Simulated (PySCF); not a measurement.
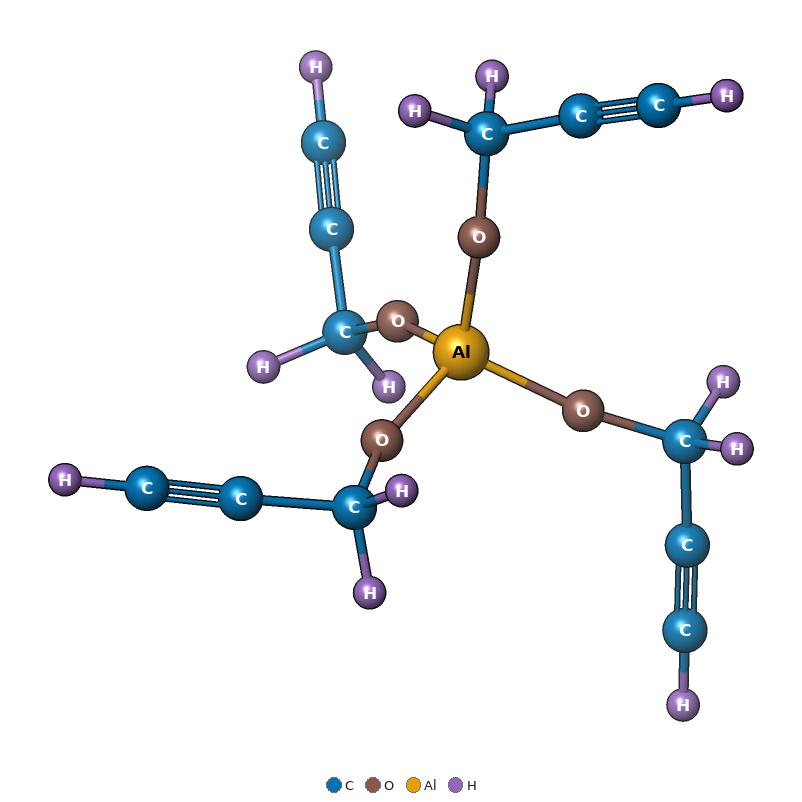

Charge −1, singlet. Computed geometry: GFN2-xTB optimisation. No frequency run is at hand to confirm it as a minimum. Properties computed with PBE/def2-SVP in dimethylsulfoxide (IEF-PCM) (PySCF 2.14.0).

Question: What is the LUMO energy (Kohn–Sham orbital)?

Answer: −0.04 eV.

Question: Estimate the HOMO energy (Kohn–Sham orbital).

Answer: −4.91 eV.

The geometry is semi-empirical. Around Al such bond lengths and angles can be off by a tenth of an ångström or more and by several degrees, and values that hang on the shape move with them.

The PySCF run behind this (29 atoms in its input) needed 33 s of wall time on one thread of Arm Neoverse N1, with a peak memory of 0.76 GiB. The host was shared, so the time is rough.
